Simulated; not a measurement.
**Molecular dynamics of AlH$_{4}$ClO (part 1 of 4)**

System: AlH$_{4}$ClO.
Method: RKS PBE-D4/def2-SVP.

It belongs to a series of runs on one base structure; here: dynamics from the highest image of the converged band. Figures and captions count atoms from 1; the log counts them from 0 in places.

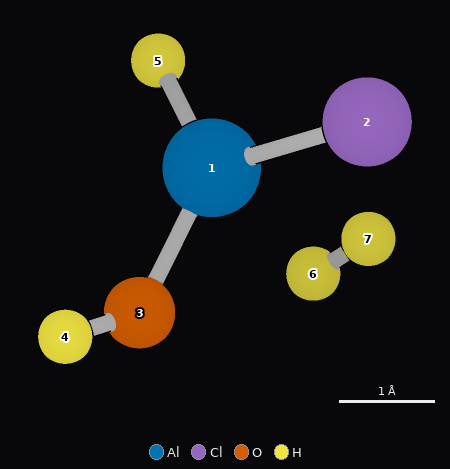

Figure 1. The starting structure (ball-and-stick view, seen at a tilt; atoms are numbered from 1 in the order of the input). Sticks mark near contacts. Bond lengths as drawn: Al–Cl 2.13 Å, Al–H 1.58 Å, Al–O 1.71 Å, H–H 0.78 Å and H–O 0.97 Å.

Input file
```yaml
crystal:
  periodic: [false, false, false]
  atoms:
    - { symbol: Al, position_ang: [-0.047745, -0.156754, 0.254682] }
    - { symbol: Cl, position_ang: [-0.083784, -0.719304, 2.305059] }
    - { symbol: O, position_ang: [1.460593, -0.048659, -0.549356] }
    - { symbol: H, position_ang: [1.928147, -0.700803, -1.088621] }
    - { symbol: H, position_ang: [-1.429057, -0.007266, -0.505657] }
    - { symbol: H, position_ang: [0.291593, 2.072332, 0.439356] }
    - { symbol: H, position_ang: [0.066553, 1.873655, 1.154636] }
basis:
  gaussian: { orbitals: def2-SVP }
hamiltonian:
  xc: pbe
  dispersion: d4
md:
  timestep: 0.5
  n_steps: 200
  ensemble: nve
  temperature: 100.0
  initial_velocities: maxwell_boltzmann
  seed: 9646
```

Machine: 1 thread of Arm Neoverse V2, 24 GiB of memory available, shared host.

Launch command:
```bash
dft run input.yaml --threads 1 --pin off --max-ram 2048MiB --backend cpu --events-out ev --progress --plain --runs-dir out
```

The program's output
```
Engine: dft, aarch64-unknown-linux-gnu
Functional definition: PBE
  parameter kappa = 0.804
  parameter beta = 0.06672455060314922
  exchange = pbe_x(kappa = kappa, mu = beta*pi^2/3)
  correlation = pbe_c(beta = beta)
763 factors; their error is unknown
mean field evaluation 1: about -21208.5844 eV, gradient 6.0e1 eV
mean field evaluation 2: about -21146.0990 eV, gradient 1.7e2 eV
mean field evaluation 4: about -21214.9358 eV, gradient 8.5e0 eV
mean field evaluation 8: about -21215.0912 eV, gradient 1.2e-1 eV
mean field evaluation 16: about -21215.0912 eV, gradient 1.3e-5 eV
mean field -21215.09120393 eV, -779.6402216392 hartree, gradient 1.3e-5 eV, S^2 0.000000; 0 other end points of the search recorded, 0 dependent functions left out
the calculation of the forces begins
reference -21215.09123941 eV, -779.6402229431 hartree; 21, 21 occupied and 49, 49 virtual orbitals, 763 factors
md step     0: t =     0.00 fs  T =   100.0 K  F+E_penalty+E_count = -21215.20416395 eV  E_kin = 0.064630 eV  conserved = -21215.13953395 eV  (25 SCF iters)
these checks for a lower state are left out or cut short: starts, cluster_reference, orbital_swaps, neighbouring_geometries, increment
763 factors; their error is unknown
mean field -21215.08921094 eV, -779.6401483981 hartree, gradient 1.6e-5 eV, S^2 0.000000; 0 other end points of the search recorded, 0 dependent functions left out
the calculation of the forces begins
reference -21215.08924644 eV, -779.6401497026 hartree; 21, 21 occupied and 49, 49 virtual orbitals, 763 factors
md step     1: t =     0.50 fs  T =    97.1 K  F+E_penalty+E_count = -21215.20223563 eV  E_kin = 0.062778 eV  conserved = -21215.13945777 eV  (28 SCF iters)
[... from here on the SCF iterations and repeated set-up lines of each step are left out, up to the last step ...]
md step     2: t =     1.00 fs  T =    89.8 K  F+E_penalty+E_count = -21215.19738184 eV  E_kin = 0.058068 eV  conserved = -21215.13931367 eV  (28 SCF iters)
md step     3: t =     1.50 fs  T =    81.4 K  F+E_penalty+E_count = -21215.19178431 eV  E_kin = 0.052607 eV  conserved = -21215.13917775 eV  (28 SCF iters)
md step     4: t =     2.00 fs  T =    75.0 K  F+E_penalty+E_count = -21215.18754840 eV  E_kin = 0.048444 eV  conserved = -21215.13910449 eV  (28 SCF iters)
md step     5: t =     2.50 fs  T =    72.3 K  F+E_penalty+E_count = -21215.18582407 eV  E_kin = 0.046708 eV  conserved = -21215.13911610 eV  (28 SCF iters)
md step     6: t =     3.00 fs  T =    73.1 K  F+E_penalty+E_count = -21215.18642986 eV  E_kin = 0.047224 eV  conserved = -21215.13920596 eV  (28 SCF iters)
md step     7: t =     3.50 fs  T =    75.2 K  F+E_penalty+E_count = -21215.18796960 eV  E_kin = 0.048633 eV  conserved = -21215.13933619 eV  (28 SCF iters)
md step     8: t =     4.00 fs  T =    75.8 K  F+E_penalty+E_count = -21215.18845974 eV  E_kin = 0.049021 eV  conserved = -21215.13943867 eV  (28 SCF iters)
md step     9: t =     4.50 fs  T =    72.7 K  F+E_penalty+E_count = -21215.18639932 eV  E_kin = 0.046957 eV  conserved = -21215.13944189 eV  (28 SCF iters)
md step    10: t =     5.00 fs  T =    65.8 K  F+E_penalty+E_count = -21215.18184054 eV  E_kin = 0.042518 eV  conserved = -21215.13932253 eV  (28 SCF iters)
md step    11: t =     5.50 fs  T =    58.1 K  F+E_penalty+E_count = -21215.17668412 eV  E_kin = 0.037539 eV  conserved = -21215.13914484 eV  (28 SCF iters)
md step    12: t =     6.00 fs  T =    53.6 K  F+E_penalty+E_count = -21215.17365500 eV  E_kin = 0.034619 eV  conserved = -21215.13903588 eV  (22 SCF iters)
md step    13: t =     6.50 fs  T =    54.6 K  F+E_penalty+E_count = -21215.17439991 eV  E_kin = 0.035316 eV  conserved = -21215.13908426 eV  (22 SCF iters)
md step    14: t =     7.00 fs  T =    60.2 K  F+E_penalty+E_count = -21215.17817852 eV  E_kin = 0.038919 eV  conserved = -21215.13925923 eV  (28 SCF iters)
md step    15: t =     7.50 fs  T =    66.4 K  F+E_penalty+E_count = -21215.18232227 eV  E_kin = 0.042885 eV  conserved = -21215.13943718 eV  (28 SCF iters)
md step    16: t =     8.00 fs  T =    68.9 K  F+E_penalty+E_count = -21215.18406355 eV  E_kin = 0.044554 eV  conserved = -21215.13950974 eV  (28 SCF iters)
md step    17: t =     8.50 fs  T =    66.1 K  F+E_penalty+E_count = -21215.18219625 eV  E_kin = 0.042742 eV  conserved = -21215.13945388 eV  (28 SCF iters)
md step    18: t =     9.00 fs  T =    59.1 K  F+E_penalty+E_count = -21215.17748740 eV  E_kin = 0.038165 eV  conserved = -21215.13932196 eV  (25 SCF iters)
md step    19: t =     9.50 fs  T =    50.6 K  F+E_penalty+E_count = -21215.17192455 eV  E_kin = 0.032735 eV  conserved = -21215.13918991 eV  (28 SCF iters)
md step    20: t =    10.00 fs  T =    44.0 K  F+E_penalty+E_count = -21215.16755186 eV  E_kin = 0.028437 eV  conserved = -21215.13911442 eV  (28 SCF iters)
md step    21: t =    10.50 fs  T =    40.9 K  F+E_penalty+E_count = -21215.16555794 eV  E_kin = 0.026438 eV  conserved = -21215.13911995 eV  (22 SCF iters)
md step    22: t =    11.00 fs  T =    41.2 K  F+E_penalty+E_count = -21215.16586052 eV  E_kin = 0.026658 eV  conserved = -21215.13920252 eV  (28 SCF iters)
md step    23: t =    11.50 fs  T =    43.1 K  F+E_penalty+E_count = -21215.16718019 eV  E_kin = 0.027853 eV  conserved = -21215.13932738 eV  (27 SCF iters)
md step    24: t =    12.00 fs  T =    43.6 K  F+E_penalty+E_count = -21215.16762101 eV  E_kin = 0.028193 eV  conserved = -21215.13942794 eV  (28 SCF iters)
md step    25: t =    12.50 fs  T =    40.7 K  F+E_penalty+E_count = -21215.16571431 eV  E_kin = 0.026282 eV  conserved = -21215.13943187 eV  (27 SCF iters)
md step    26: t =    13.00 fs  T =    34.3 K  F+E_penalty+E_count = -21215.16150595 eV  E_kin = 0.022194 eV  conserved = -21215.13931211 eV  (27 SCF iters)
md step    27: t =    13.50 fs  T =    27.5 K  F+E_penalty+E_count = -21215.15690816 eV  E_kin = 0.017779 eV  conserved = -21215.13912965 eV  (28 SCF iters)
md step    28: t =    14.00 fs  T =    24.3 K  F+E_penalty+E_count = -21215.15472106 eV  E_kin = 0.015708 eV  conserved = -21215.13901297 eV  (21 SCF iters)
md step    29: t =    14.50 fs  T =    27.3 K  F+E_penalty+E_count = -21215.15670688 eV  E_kin = 0.017650 eV  conserved = -21215.13905691 eV  (21 SCF iters)
md step    30: t =    15.00 fs  T =    35.5 K  F+E_penalty+E_count = -21215.16219115 eV  E_kin = 0.022956 eV  conserved = -21215.13923509 eV  (22 SCF iters)
md step    31: t =    15.50 fs  T =    44.9 K  F+E_penalty+E_count = -21215.16845238 eV  E_kin = 0.029029 eV  conserved = -21215.13942329 eV  (28 SCF iters)
md step    32: t =    16.00 fs  T =    51.2 K  F+E_penalty+E_count = -21215.17256727 eV  E_kin = 0.033060 eV  conserved = -21215.13950710 eV  (28 SCF iters)
md step    33: t =    16.50 fs  T =    52.1 K  F+E_penalty+E_count = -21215.17315554 eV  E_kin = 0.033697 eV  conserved = -21215.13945885 eV  (28 SCF iters)
md step    34: t =    17.00 fs  T =    48.8 K  F+E_penalty+E_count = -21215.17086097 eV  E_kin = 0.031531 eV  conserved = -21215.13932995 eV  (28 SCF iters)
md step    35: t =    17.50 fs  T =    44.0 K  F+E_penalty+E_count = -21215.16761494 eV  E_kin = 0.028417 eV  conserved = -21215.13919825 eV  (28 SCF iters)
md step    36: t =    18.00 fs  T =    40.7 K  F+E_penalty+E_count = -21215.16544652 eV  E_kin = 0.026324 eV  conserved = -21215.13912265 eV  (22 SCF iters)
md step    37: t =    18.50 fs  T =    40.9 K  F+E_penalty+E_count = -21215.16553726 eV  E_kin = 0.026408 eV  conserved = -21215.13912905 eV  (22 SCF iters)
md step    38: t =    19.00 fs  T =    44.2 K  F+E_penalty+E_count = -21215.16778275 eV  E_kin = 0.028569 eV  conserved = -21215.13921398 eV  (25 SCF iters)
md step    39: t =    19.50 fs  T =    48.8 K  F+E_penalty+E_count = -21215.17085315 eV  E_kin = 0.031510 eV  conserved = -21215.13934339 eV  (28 SCF iters)
md step    40: t =    20.00 fs  T =    51.5 K  F+E_penalty+E_count = -21215.17276656 eV  E_kin = 0.033316 eV  conserved = -21215.13945023 eV  (28 SCF iters)
md step    41: t =    20.50 fs  T =    50.3 K  F+E_penalty+E_count = -21215.17194368 eV  E_kin = 0.032484 eV  conserved = -21215.13945967 eV  (28 SCF iters)
md step    42: t =    21.00 fs  T =    44.9 K  F+E_penalty+E_count = -21215.16833317 eV  E_kin = 0.028992 eV  conserved = -21215.13934124 eV  (28 SCF iters)
md step    43: t =    21.50 fs  T =    38.2 K  F+E_penalty+E_count = -21215.16381680 eV  E_kin = 0.024663 eV  conserved = -21215.13915340 eV  (28 SCF iters)
md step    44: t =    22.00 fs  T =    34.4 K  F+E_penalty+E_count = -21215.16127109 eV  E_kin = 0.022246 eV  conserved = -21215.13902515 eV  (21 SCF iters)
md step    45: t =    22.50 fs  T =    36.5 K  F+E_penalty+E_count = -21215.16263457 eV  E_kin = 0.023579 eV  conserved = -21215.13905530 eV  (20 SCF iters)
md step    46: t =    23.00 fs  T =    43.7 K  F+E_penalty+E_count = -21215.16744958 eV  E_kin = 0.028227 eV  conserved = -21215.13922234 eV  (21 SCF iters)
md step    47: t =    23.50 fs  T =    52.3 K  F+E_penalty+E_count = -21215.17317771 eV  E_kin = 0.033773 eV  conserved = -21215.13940477 eV  (28 SCF iters)
md step    48: t =    24.00 fs  T =    58.0 K  F+E_penalty+E_count = -21215.17700222 eV  E_kin = 0.037515 eV  conserved = -21215.13948759 eV  (27 SCF iters)
md step    49: t =    24.50 fs  T =    59.0 K  F+E_penalty+E_count = -21215.17757169 eV  E_kin = 0.038129 eV  conserved = -21215.13944229 eV  (27 SCF iters)
md step    50: t =    25.00 fs  T =    56.0 K  F+E_penalty+E_count = -21215.17549469 eV  E_kin = 0.036175 eV  conserved = -21215.13931949 eV  (28 SCF iters)
md step    51: t =    25.50 fs  T =    51.7 K  F+E_penalty+E_count = -21215.17261614 eV  E_kin = 0.033420 eV  conserved = -21215.13919632 eV  (28 SCF iters)
md step    52: t =    26.00 fs  T =    49.1 K  F+E_penalty+E_count = -21215.17083923 eV  E_kin = 0.031709 eV  conserved = -21215.13913065 eV  (22 SCF iters)
md step    53: t =    26.50 fs  T =    49.6 K  F+E_penalty+E_count = -21215.17119666 eV  E_kin = 0.032050 eV  conserved = -21215.13914693 eV  (22 SCF iters)
md step    54: t =    27.00 fs  T =    52.9 K  F+E_penalty+E_count = -21215.17343480 eV  E_kin = 0.034195 eV  conserved = -21215.13924023 eV  (28 SCF iters)
md step    55: t =    27.50 fs  T =    56.8 K  F+E_penalty+E_count = -21215.17609939 eV  E_kin = 0.036725 eV  conserved = -21215.13937472 eV  (28 SCF iters)
md step    56: t =    28.00 fs  T =    58.3 K  F+E_penalty+E_count = -21215.17713458 eV  E_kin = 0.037653 eV  conserved = -21215.13948188 eV  (28 SCF iters)
md step    57: t =    28.50 fs  T =    54.9 K  F+E_penalty+E_count = -21215.17495995 eV  E_kin = 0.035473 eV  conserved = -21215.13948659 eV  (28 SCF iters)
md step    58: t =    29.00 fs  T =    46.8 K  F+E_penalty+E_count = -21215.16960554 eV  E_kin = 0.030247 eV  conserved = -21215.13935857 eV  (25 SCF iters)
md step    59: t =    29.50 fs  T =    37.1 K  F+E_penalty+E_count = -21215.16310883 eV  E_kin = 0.023950 eV  conserved = -21215.13915866 eV  (28 SCF iters)
md step    60: t =    30.00 fs  T =    30.2 K  F+E_penalty+E_count = -21215.15853963 eV  E_kin = 0.019520 eV  conserved = -21215.13901924 eV  (21 SCF iters)
md step    61: t =    30.50 fs  T =    29.4 K  F+E_penalty+E_count = -21215.15801474 eV  E_kin = 0.018973 eV  conserved = -21215.13904172 eV  (21 SCF iters)
md step    62: t =    31.00 fs  T =    34.0 K  F+E_penalty+E_count = -21215.16119840 eV  E_kin = 0.021993 eV  conserved = -21215.13920495 eV  (21 SCF iters)
md step    63: t =    31.50 fs  T =    40.6 K  F+E_penalty+E_count = -21215.16561101 eV  E_kin = 0.026225 eV  conserved = -21215.13938606 eV  (28 SCF iters)
md step    64: t =    32.00 fs  T =    44.8 K  F+E_penalty+E_count = -21215.16845180 eV  E_kin = 0.028983 eV  conserved = -21215.13946857 eV  (28 SCF iters)
md step    65: t =    32.50 fs  T =    44.8 K  F+E_penalty+E_count = -21215.16836558 eV  E_kin = 0.028942 eV  conserved = -21215.13942346 eV  (28 SCF iters)
md step    66: t =    33.00 fs  T =    41.2 K  F+E_penalty+E_count = -21215.16594756 eV  E_kin = 0.026646 eV  conserved = -21215.13930118 eV  (28 SCF iters)
md step    67: t =    33.50 fs  T =    36.9 K  F+E_penalty+E_count = -21215.16302210 eV  E_kin = 0.023843 eV  conserved = -21215.13917926 eV  (22 SCF iters)
md step    68: t =    34.00 fs  T =    34.6 K  F+E_penalty+E_count = -21215.16146328 eV  E_kin = 0.022348 eV  conserved = -21215.13911546 eV  (22 SCF iters)
md step    69: t =    34.50 fs  T =    35.8 K  F+E_penalty+E_count = -21215.16226661 eV  E_kin = 0.023133 eV  conserved = -21215.13913403 eV  (22 SCF iters)
md step    70: t =    35.00 fs  T =    40.1 K  F+E_penalty+E_count = -21215.16513513 eV  E_kin = 0.025905 eV  conserved = -21215.13922973 eV  (28 SCF iters)
md step    71: t =    35.50 fs  T =    45.2 K  F+E_penalty+E_count = -21215.16857123 eV  E_kin = 0.029205 eV  conserved = -21215.13936589 eV  (28 SCF iters)
md step    72: t =    36.00 fs  T =    48.0 K  F+E_penalty+E_count = -21215.17048766 eV  E_kin = 0.031014 eV  conserved = -21215.13947396 eV  (28 SCF iters)
md step    73: t =    36.50 fs  T =    46.1 K  F+E_penalty+E_count = -21215.16929013 eV  E_kin = 0.029811 eV  conserved = -21215.13947864 eV  (28 SCF iters)
md step    74: t =    37.00 fs  T =    39.7 K  F+E_penalty+E_count = -21215.16500738 eV  E_kin = 0.025656 eV  conserved = -21215.13935147 eV  (28 SCF iters)
md step    75: t =    37.50 fs  T =    31.7 K  F+E_penalty+E_count = -21215.15966377 eV  E_kin = 0.020509 eV  conserved = -21215.13915466 eV  (28 SCF iters)
md step    76: t =    38.00 fs  T =    26.7 K  F+E_penalty+E_count = -21215.15628158 eV  E_kin = 0.017261 eV  conserved = -21215.13902021 eV  (22 SCF iters)
md step    77: t =    38.50 fs  T =    27.6 K  F+E_penalty+E_count = -21215.15690267 eV  E_kin = 0.017856 eV  conserved = -21215.13904627 eV  (22 SCF iters)
md step    78: t =    39.00 fs  T =    33.9 K  F+E_penalty+E_count = -21215.16113760 eV  E_kin = 0.021930 eV  conserved = -21215.13920801 eV  (26 SCF iters)
md step    79: t =    39.50 fs  T =    42.0 K  F+E_penalty+E_count = -21215.16652955 eV  E_kin = 0.027148 eV  conserved = -21215.13938191 eV  (28 SCF iters)
md step    80: t =    40.00 fs  T =    47.9 K  F+E_penalty+E_count = -21215.17038816 eV  E_kin = 0.030934 eV  conserved = -21215.13945446 eV  (27 SCF iters)
md step    81: t =    40.50 fs  T =    49.7 K  F+E_penalty+E_count = -21215.17151326 eV  E_kin = 0.032112 eV  conserved = -21215.13940083 eV  (28 SCF iters)
md step    82: t =    41.00 fs  T =    48.5 K  F+E_penalty+E_count = -21215.17063650 eV  E_kin = 0.031362 eV  conserved = -21215.13927470 eV  (28 SCF iters)
md step    83: t =    41.50 fs  T =    47.2 K  F+E_penalty+E_count = -21215.16965133 eV  E_kin = 0.030497 eV  conserved = -21215.13915426 eV  (28 SCF iters)
md step    84: t =    42.00 fs  T =    48.5 K  F+E_penalty+E_count = -21215.17041643 eV  E_kin = 0.031320 eV  conserved = -21215.13909681 eV  (28 SCF iters)
md step    85: t =    42.50 fs  T =    53.7 K  F+E_penalty+E_count = -21215.17383468 eV  E_kin = 0.034709 eV  conserved = -21215.13912526 eV  (28 SCF iters)
md step    86: t =    43.00 fs  T =    62.2 K  F+E_penalty+E_count = -21215.17946196 eV  E_kin = 0.040230 eV  conserved = -21215.13923226 eV  (28 SCF iters)
md step    87: t =    43.50 fs  T =    71.6 K  F+E_penalty+E_count = -21215.18562892 eV  E_kin = 0.046250 eV  conserved = -21215.13937926 eV  (27 SCF iters)
md step    88: t =    44.00 fs  T =    78.3 K  F+E_penalty+E_count = -21215.19008067 eV  E_kin = 0.050585 eV  conserved = -21215.13949598 eV  (28 SCF iters)
md step    89: t =    44.50 fs  T =    79.8 K  F+E_penalty+E_count = -21215.19108288 eV  E_kin = 0.051576 eV  conserved = -21215.13950658 eV  (28 SCF iters)
md step    90: t =    45.00 fs  T =    76.1 K  F+E_penalty+E_count = -21215.18856255 eV  E_kin = 0.049180 eV  conserved = -21215.13938244 eV  (28 SCF iters)
md step    91: t =    45.50 fs  T =    70.1 K  F+E_penalty+E_count = -21215.18448313 eV  E_kin = 0.045297 eV  conserved = -21215.13918608 eV  (28 SCF iters)
md step    92: t =    46.00 fs  T =    66.2 K  F+E_penalty+E_count = -21215.18184934 eV  E_kin = 0.042800 eV  conserved = -21215.13904922 eV  (28 SCF iters)
md step    93: t =    46.50 fs  T =    67.6 K  F+E_penalty+E_count = -21215.18273896 eV  E_kin = 0.043670 eV  conserved = -21215.13906917 eV  (28 SCF iters)
md step    94: t =    47.00 fs  T =    73.7 K  F+E_penalty+E_count = -21215.18686049 eV  E_kin = 0.047638 eV  conserved = -21215.13922237 eV  (27 SCF iters)
md step    95: t =    47.50 fs  T =    81.2 K  F+E_penalty+E_count = -21215.19189924 eV  E_kin = 0.052511 eV  conserved = -21215.13938791 eV  (28 SCF iters)
md step    96: t =    48.00 fs  T =    86.4 K  F+E_penalty+E_count = -21215.19530910 eV  E_kin = 0.055854 eV  conserved = -21215.13945492 eV  (28 SCF iters)
md step    97: t =    48.50 fs  T =    87.6 K  F+E_penalty+E_count = -21215.19599304 eV  E_kin = 0.056593 eV  conserved = -21215.13939963 eV  (25 SCF iters)
md step    98: t =    49.00 fs  T =    85.8 K  F+E_penalty+E_count = -21215.19472454 eV  E_kin = 0.055450 eV  conserved = -21215.13927500 eV  (28 SCF iters)
md step    99: t =    49.50 fs  T =    83.9 K  F+E_penalty+E_count = -21215.19338502 eV  E_kin = 0.054227 eV  conserved = -21215.13915766 eV  (28 SCF iters)
md step   100: t =    50.00 fs  T =    84.6 K  F+E_penalty+E_count = -21215.19379145 eV  E_kin = 0.054689 eV  conserved = -21215.13910288 eV  (28 SCF iters)
md step   101: t =    50.50 fs  T =    89.2 K  F+E_penalty+E_count = -21215.19680403 eV  E_kin = 0.057671 eV  conserved = -21215.13913268 eV  (28 SCF iters)
md step   102: t =    51.00 fs  T =    97.0 K  F+E_penalty+E_count = -21215.20195348 eV  E_kin = 0.062714 eV  conserved = -21215.13923962 eV  (28 SCF iters)
md step   103: t =    51.50 fs  T =   105.5 K  F+E_penalty+E_count = -21215.20756490 eV  E_kin = 0.068179 eV  conserved = -21215.13938601 eV  (28 SCF iters)
md step   104: t =    52.00 fs  T =   111.2 K  F+E_penalty+E_count = -21215.21138182 eV  E_kin = 0.071879 eV  conserved = -21215.13950325 eV  (27 SCF iters)
md step   105: t =    52.50 fs  T =   111.6 K  F+E_penalty+E_count = -21215.21164838 eV  E_kin = 0.072132 eV  conserved = -21215.13951663 eV  (27 SCF iters)
md step   106: t =    53.00 fs  T =   106.5 K  F+E_penalty+E_count = -21215.20823806 eV  E_kin = 0.068841 eV  conserved = -21215.13939656 eV  (27 SCF iters)
```

Run time: the PBE-D4/def2-SVP dynamics run behind this (7 atoms in its input) took 5 min of wall time on one thread of Arm Neoverse V2. The machine was shared, so the time is rough. The program was a development build.
